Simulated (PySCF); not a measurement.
Run report: Hg²⁺, atomic calculation

Hg²⁺, configuration 1s2 2s2 2p6 3s2 3p6 3d10 4s2 4p6 4d10 4f14 5s2 5p6 5d9 6p1, multiplicity 3. Computed at this level: unrestricted wB97M-V, x2c-TZVPPall, spin-free X2C-1e, Gaussian nucleus (PySCF).

Input:
```python
from pyscf import gto, scf, dft, mp, cc
import basis_set_exchange as bse
mol = gto.M(atom="Hg 0 0 0", charge=2, spin=2, symmetry="D2h",
            basis=gto.basis.parse(bse.get_basis("x2c-TZVPPall", elements=["Hg"], fmt="nwchem")),
            nucmod="G")
mf = dft.UKS(mol, xc="WB97M_V").sfx2c1e()
mf.irrep_nelec = {'Ag': (11, 10), 'B1g': (3, 3), 'B2g': (3, 3), 'B3g': (3, 3), 'Au': (1, 1), 'B1u': (7, 6), 'B2u': (6, 6), 'B3u': (6, 6)}
mf.kernel()
```

The script is an equivalent of what the driver set up; the driver started from orbitals of its own, so the log can be shorter than this script's would be, and it computed the properties (radii, ⟨L²⟩, response) afterwards. It held the occupations shell by shell, which the script's counts by irreducible representation don't always enforce.

The program's output (extracts):
```
damping factor = 0
level_shift factor = 0
DIIS = <class 'pyscf.scf.diis.CDIIS'>
diis_start_cycle = 1
diis_space = 10
diis_damp = 0
SCF conv_tol = 1e-09
SCF conv_tol_grad = None
number electrons alpha = 40  beta = 38
XC functionals = WB97M_V
    N. Mardirossian and M. Head-Gordon.,  J. Chem. Phys. 144, 214110 (2016)
NLC functional = WB97M_V
cycle= 1 E= -19623.0208587275  delta_E= -0.017  |g|= 0.138  |ddm|= 0.257
cycle= 2 E= -19623.021478623  delta_E= -0.00062  |g|= 0.101  |ddm|= 0.103
cycle= 3 E= -19623.0221985218  delta_E= -0.00072  |g|= 0.00807  |ddm|= 0.0376
cycle= 4 E= -19623.022225934  delta_E= -2.74e-05  |g|= 0.00207  |ddm|= 0.0125
cycle= 5 E= -19623.0222315959  delta_E= -5.66e-06  |g|= 0.000472  |ddm|= 0.00635
cycle= 6 E= -19623.022232125  delta_E= -5.29e-07  |g|= 5.89e-05  |ddm|= 0.00245
cycle= 7 E= -19623.022232131  delta_E= -6.01e-09  |g|= 1.13e-05  |ddm|= 0.000252
cycle= 8 E= -19623.0222321312  delta_E= -2.11e-10  |g|= 9.6e-07  |ddm|= 5.93e-05
converged SCF energy = -19623.0222321312  <S^2> = 2.0004316  2S+1 = 3.0002877
```

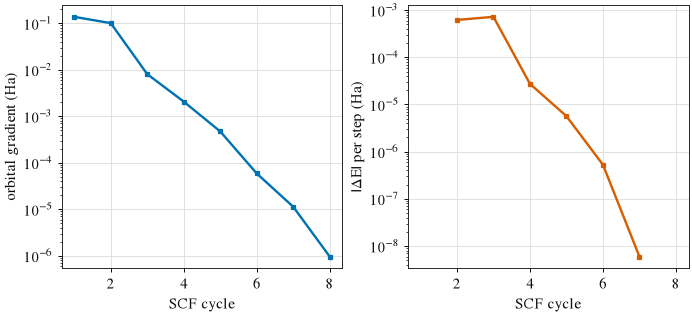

*Convergence: orbital gradient and change of the energy from step to step (the smallest changes aren't drawn) against the SCF cycle.*

The residual falls at every step. It goes from 0.14 to 9.6×10⁻⁷ in 8 steps.

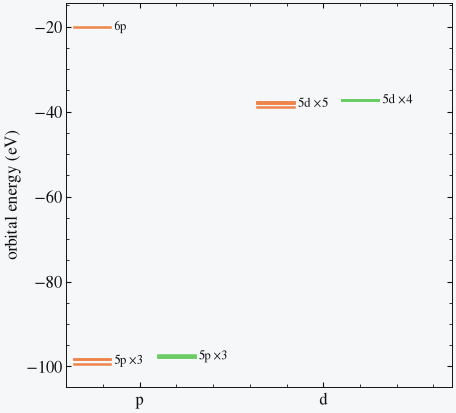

*Orbital energies of the mean field, from the top down to −99.3 eV, by angular momentum, α spin at the left of each column and β at the right; ×n counts the orbitals under one label. Empty levels that the record names by l alone aren't drawn.*

The highest filled orbital is 6p α at −20.1 eV, the lowest empty one d β at −27.4 eV.

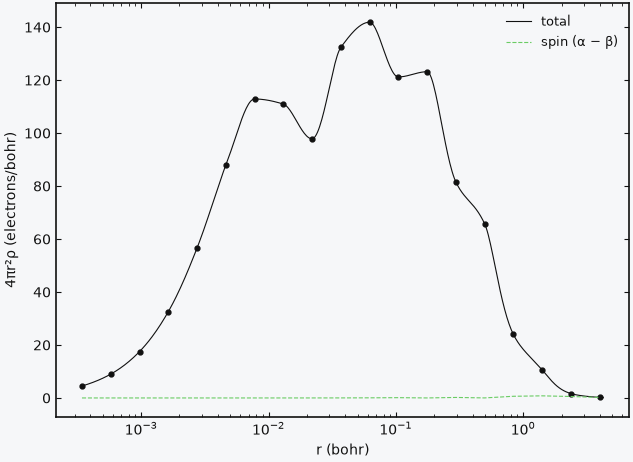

*Spherically averaged radial density 4πr²ρ of the mean field and its spin part; markers are the stored points, which are sparse, and the line is a monotone interpolation between them.*

The largest stored value is 142 electrons/bohr at r = 0.062 bohr. Root-mean-square radii of the shells: 4d 0.482, 4f 0.530, 5s 0.958, 5p 1.10, 5d 1.51, 6p 3.10 bohr.

Results in brief:

```tsv
quantity	value
outcome	converged
total energy	−19623.0222 hartree
⟨S²⟩	2.000
⟨L²⟩	8.02
SCF iterations	8
hardware	1 CPU thread, shared host
CPU time	22 s (integrals apart)
```

Notes:

The driver held the occupations shell by shell, and empty s levels lie below the filled 6p. Radii and densities are those of the two-component orbitals, without the picture-change correction, so the innermost s shells come out slightly too small (about 1 % for 1s near Z = 40, more for heavier atoms). This is not the ground configuration of the species. ⟨L²⟩ departs from that of the intended term, so the determinant mixes terms.
